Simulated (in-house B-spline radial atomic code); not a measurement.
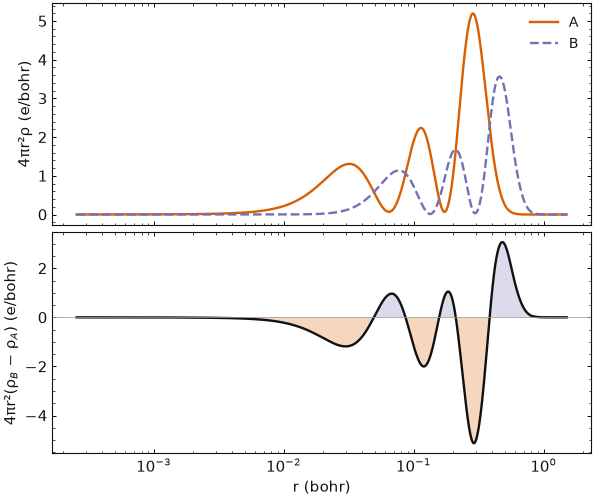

The gold ion Au⁷⁸⁺ was computed in two configurations: 4p1 (open shells shared over both j by 2j + 1); 5d1 (open shells shared over both j by 2j + 1). Method: Dirac-Hartree-Fock, average of configuration, Fermi nucleus, basis-set limit; computed with an in-house B-spline radial code.

The plot shows both radial densities and the radial density of run B less that of run A; on the logarithmic r axis, areas aren't charges.

**Assign A and B and describe the change of the density.**

A is 4p1 (open shells shared over both j by 2j + 1); B is 5d1 (open shells shared over both j by 2j + 1). B holds 0.65 electrons more than A where the difference is positive (most at r = 0.48 bohr) and 0.65 electrons fewer where it is negative (most at r = 0.29 bohr), with no net change. The energy of B less that of A is 2089 eV.

Time and hardware: two timed runs behind this took 0.08 s of wall time each, on one thread (processor not recorded).
